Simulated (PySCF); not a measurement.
C₄H₆F₂O₂: geometry relaxation

The run: geometry relaxation of C₄H₆F₂O₂, SMILES FC1(F)COCOC1. Method and program: PBE0-D3(BJ)/def2-SVP geometry optimisation from a GFN2-xTB Hessian, gas phase (PySCF 2.14.0).

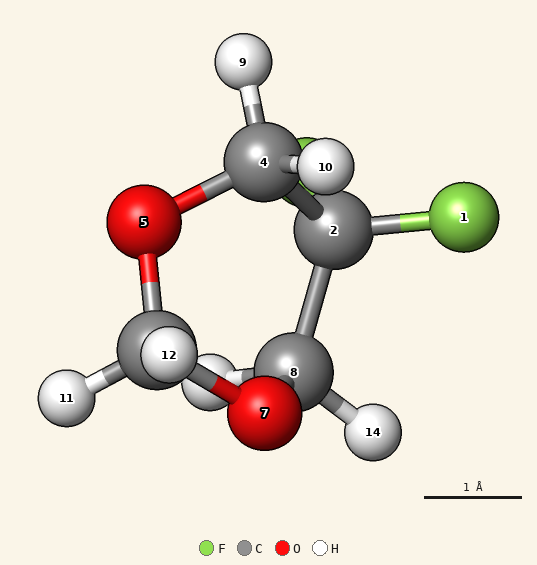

*The input geometry (ball-and-stick view, seen at a tilt; atoms are numbered from 1 in the order of the input).*

## Input file
```
{"job": {"kind": "geom", "xc": "PBE0", "basis": "def2-SVP", "d3": "d3bj", "grid": 1, "maxiter": 40}, "charge": 0, "multiplicity": 1}
F     -1.764364     0.318153    -1.476624
C     -1.193030     0.048084    -0.270169
F     -2.245033    -0.156457     0.570293
C     -0.333274     1.234870     0.191623
O      0.693900     0.768223     1.029225
C      1.600296    -0.064666     0.357978
O      1.006586    -0.836706    -0.650535
C     -0.312173    -1.208849    -0.339484
H     -0.930165     1.931050     0.781715
H      0.065798     1.739195    -0.698787
H      2.047347    -0.700148     1.138299
H      2.385805     0.520661    -0.144958
H     -0.371116    -1.725336     0.628051
H     -0.651253    -1.868548    -1.138792
```

The first line tells a small driver script what to run in PySCF; the rest is the geometry in Å.

Launch command:
```bash
OMP_NUM_THREADS=1 python <driver script> task.json out
```

## What the program printed
```
step      E/eV     max force
  0    -13748.47849   0.5094
  1    -13748.50722   0.2253
  2    -13748.50865   0.0304
  3    -13748.50865   0.0058
```

## Trajectory as extended XYZ (Å, eV, eV/Å), 4 frames, from step=0 to step=3
```
14
Properties=species:S:1:pos:R:3:forces:R:3 step=0 energy=-13748.47849
F    -1.7644    0.3182   -1.4766    0.3750   0.0610   0.1070
C    -1.1930    0.0481   -0.2702   -0.3220   0.0120  -0.0710
F    -2.2450   -0.1565    0.5703    0.3770  -0.0850   0.0620
C    -0.3333    1.2349    0.1916    0.1520  -0.4860  -0.0130
O     0.6939    0.7682    1.0292   -0.1330  -0.2950  -0.2560
C     1.6003   -0.0647    0.3580   -0.1020   0.0020  -0.0230
O     1.0066   -0.8367   -0.6505   -0.2180   0.3130   0.1800
C    -0.3122   -1.2088   -0.3395    0.1680   0.4730   0.0830
H    -0.9302    1.9310    0.7817   -0.2250   0.1600   0.0350
H     0.0658    1.7392   -0.6988    0.0100   0.1370  -0.2020
H     2.0473   -0.7001    1.1383    0.0820  -0.0970   0.1070
H     2.3858    0.5207   -0.1450    0.1270   0.0870  -0.0620
H    -0.3711   -1.7253    0.6281   -0.0900  -0.1370   0.1850
H    -0.6513   -1.8685   -1.1388   -0.1990  -0.1450  -0.1330
14
Properties=species:S:1:pos:R:3:forces:R:3 step=1 energy=-13748.50722
F    -1.7299    0.3329   -1.4830   -0.0780  -0.0160   0.0280
C    -1.1948    0.0483   -0.2715    0.2210  -0.0080   0.0430
F    -2.2239   -0.1706    0.5813   -0.0640   0.0210  -0.0510
C    -0.3307    1.2205    0.1895   -0.0680   0.0420  -0.0020
O     0.6732    0.7333    1.0370    0.0240   0.0320  -0.0130
C     1.5972   -0.0643    0.3561   -0.0270  -0.0030  -0.0060
O     0.9921   -0.8033   -0.6645    0.0110  -0.0250   0.0200
C    -0.3113   -1.1960   -0.3331   -0.0680  -0.0370  -0.0300
H    -0.9451    1.9328    0.7586    0.0380  -0.0340  -0.0020
H     0.0774    1.7280   -0.7047   -0.0030  -0.0270   0.0300
H     2.0542   -0.7197    1.1224   -0.0110   0.0110  -0.0170
H     2.3818    0.5433   -0.1346   -0.0180  -0.0120   0.0110
H    -0.3647   -1.7130    0.6434    0.0100   0.0250  -0.0290
H    -0.6762   -1.8729   -1.1191    0.0340   0.0320   0.0200
14
Properties=species:S:1:pos:R:3:forces:R:3 step=2 energy=-13748.50865
F    -1.7445    0.3283   -1.4714   -0.0030   0.0040  -0.0130
C    -1.1905    0.0472   -0.2668   -0.0290   0.0070   0.0060
F    -2.2178   -0.1717    0.5905    0.0070   0.0010   0.0040
C    -0.3312    1.2237    0.1850    0.0070   0.0140   0.0000
O     0.6779    0.7462    1.0314   -0.0080  -0.0020   0.0080
C     1.5967   -0.0645    0.3594    0.0130   0.0060   0.0010
O     0.9951   -0.8039   -0.6614   -0.0010  -0.0100  -0.0030
C    -0.3103   -1.1964   -0.3374    0.0120  -0.0120   0.0040
H    -0.9439    1.9351    0.7550    0.0040  -0.0080  -0.0040
H     0.0719    1.7270   -0.7128   -0.0020  -0.0040   0.0060
H     2.0430   -0.7193    1.1319   -0.0020  -0.0010  -0.0060
H     2.3897    0.5335   -0.1282   -0.0020  -0.0050   0.0000
H    -0.3661   -1.7213    0.6338    0.0030   0.0060  -0.0050
H    -0.6707   -1.8643   -1.1311   -0.0010   0.0050   0.0020
14
Properties=species:S:1:pos:R:3:forces:R:3 step=3 energy=-13748.50865
F    -1.7416    0.3294   -1.4747    0.0030   0.0010   0.0030
C    -1.1910    0.0477   -0.2683   -0.0010  -0.0010  -0.0040
F    -2.2200   -0.1704    0.5866   -0.0010   0.0000   0.0030
C    -0.3311    1.2232    0.1864    0.0010  -0.0050   0.0010
O     0.6768    0.7428    1.0328    0.0020   0.0010  -0.0010
C     1.5969   -0.0643    0.3585   -0.0030  -0.0050   0.0000
O     0.9950   -0.8062   -0.6609    0.0000   0.0040  -0.0020
C    -0.3106   -1.1967   -0.3362   -0.0010   0.0030   0.0010
H    -0.9440    1.9332    0.7571    0.0000   0.0020   0.0020
H     0.0734    1.7275   -0.7097    0.0010   0.0020  -0.0010
H     2.0471   -0.7181    1.1293    0.0010  -0.0010   0.0010
H     2.3867    0.5360   -0.1313    0.0010   0.0010  -0.0010
H    -0.3666   -1.7184    0.6364   -0.0020  -0.0020   0.0010
H    -0.6714   -1.8661   -1.1283   -0.0020  -0.0010  -0.0010
```

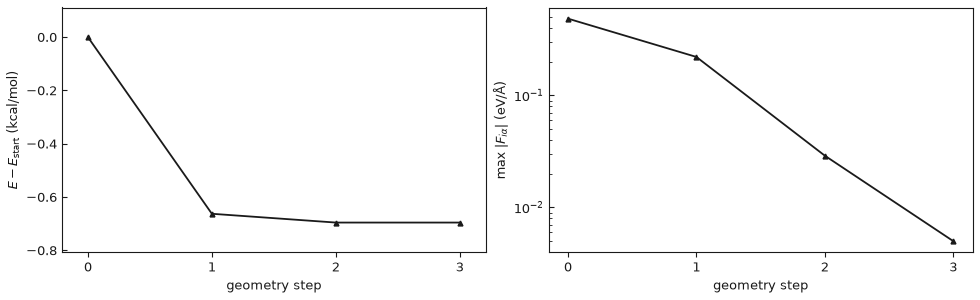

*Progress of the relaxation, step by step (steps are counted from 0).*

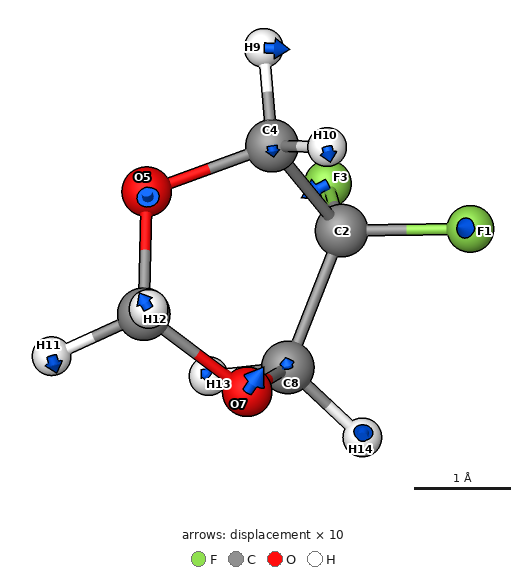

*The starting structure with the displacements as blue arrows, magnified 10 times (ball-and-stick view, seen at a tilt). The two geometries are laid on each other by the best rigid fit.*

The energy falls by 0.70 kcal/mol in 3 geometry steps. Largest force component: 0.49 eV/Å at the start, 0.005 eV/Å at the end. The largest move after the best rigid fit is that of O7, 0.034 Å. By element the largest moves are O 0.034 Å, F 0.033 Å, H 0.028 Å, C 0.013 Å. Distances before and after: C2–C4 1.537 → 1.526 Å, C4–H9 1.090 → 1.098 Å, C4–H10 1.098 → 1.105 Å, C2–F3 1.362 → 1.355 Å. Among the angles that change: F1–C2–F3 104.6° → 106.6°. (Atoms are counted from 1 in the order of the input.)

## Results in brief

| quantity | value |
| --- | --- |
| outcome | converged |
| total energy | −505.248378 hartree |
| hardware | 1 CPU thread, shared host |
| wall time | 29 s |
| peak memory | 0.56 GiB |

Hardware used: one thread of Intel Xeon Platinum 8488C. The machine was shared with other jobs.
